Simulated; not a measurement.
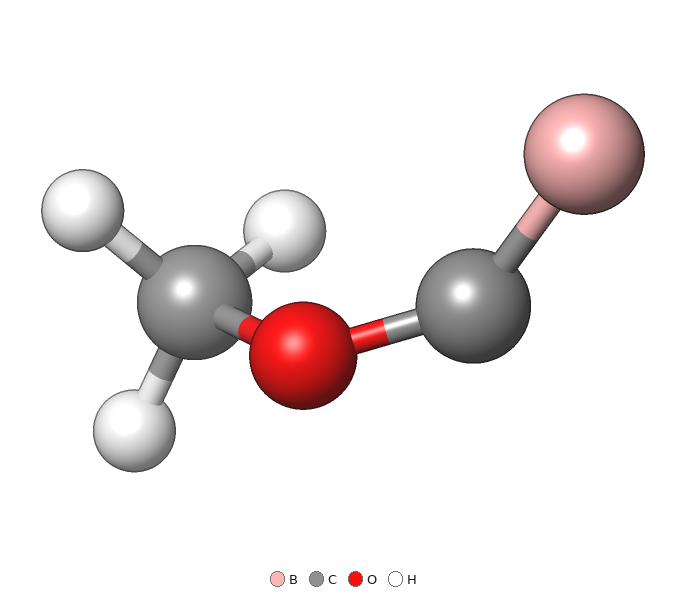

The geometry was computed by an optimisation with PBE-D4/def2-SVP. No frequency run is at hand to confirm it as a minimum. Method: RKS PBE-D4/def2-SVP.

Give the dipole moment at this level.

4.07 D.

Estimate the dispersion correction.

−10.3 kJ/mol.

A run of the calculation behind this (7 atoms in its input) needed 30 s of wall time on 2 threads of Intel Xeon at 2.5 GHz. The host was shared, and the program was a development build.
